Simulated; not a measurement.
Single-point calculation, with input and output: TaTi

TaTi (4 atoms in the cell), set up with DFT, r2SCAN, plane waves, PAW.

The structure was made by a generator, so it may or may not be a known phase.

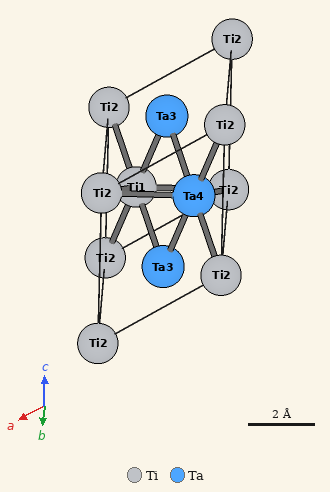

Fig. 1: The structure as given in the input (ball-and-stick view of the cell of the calculation, seen at an oblique angle; atoms are numbered from 1 in the order of the input). An atom can appear more than once, as a periodic image. Near neighbours in the periodic cell (some may lie outside the picture): Ti has 4 Ta at 2.85 Å and 4 Ti at 2.85 Å; Ta has 4 Ta at 2.85 Å and 4 Ti at 2.85 Å.

## The input
```yaml
crystal:
  lattice:
    - [-2.325177224, 2.325177224, 3.2824245891]
    - [2.325177224, -2.325177224, 3.2824245891]
    - [2.325177224, 2.325177224, -3.2824245891]
  atoms:
    - { symbol: Ti, position: [0.75, 0.25, 0.5], spin: 1.0 }
    - { symbol: Ti, position: [0.0, 0.0, 0.0], spin: 1.0 }
    - { symbol: Ta, position: [0.5, 0.5, 0.0] }
    - { symbol: Ta, position: [0.25, 0.75, 0.5] }
basis:
  ecutwfc: 500
kpoints:
  mp_grid: { grid: [14, 14, 14] }
hamiltonian:
  xc: r2scan
scf:
  occupations: { method: gaussian, width: 0.1 }
  max_iter: "yes please"
output:
  forces: true
  eigenvalues: true
  stress: true
magnetization:
  spin_polarized: true
```

Launch command:
```bash
dft run input.yaml --threads 1 --pin off --max-ram 2560MiB --backend cpu --events-out ev --progress --plain --runs-dir out
```

## Log
```
Error: YAML parse error: error: line 19 column 13: invalid u64
  --> <input>:19:13
   |
17 | scf:
18 |   occupations: { method: gaussian, width: 0.1 }
19 |   max_iter: "yes please"
   |             ^ invalid u64
20 | output:
21 |   forces: true
   |
```

## What the run reported

- outcome: refused by the program
- space group (tolerance 0.01 Å): I4₁/amd (141)
- hardware: 1 thread of Intel Xeon (Granite Rapids), 32 GiB of memory available, shared host

A setting was made wrong on purpose: a value of the wrong type. The program refused the input: “YAML parse error: error: line 19 column 13: invalid u64 --> <input>:19:13 | 17 | scf: 18 | occupations: { method: gaussian, width: 0.1 } 19 | max_iter: "yes please" | ^ invalid u64 20 | output: 21 | forces: true |”

The run behind this (4 atoms in its input) lasted 0.02 s of wall time on one thread of Intel Xeon 6975P-C (Granite Rapids). The machine was shared with other jobs. The program was a development build.
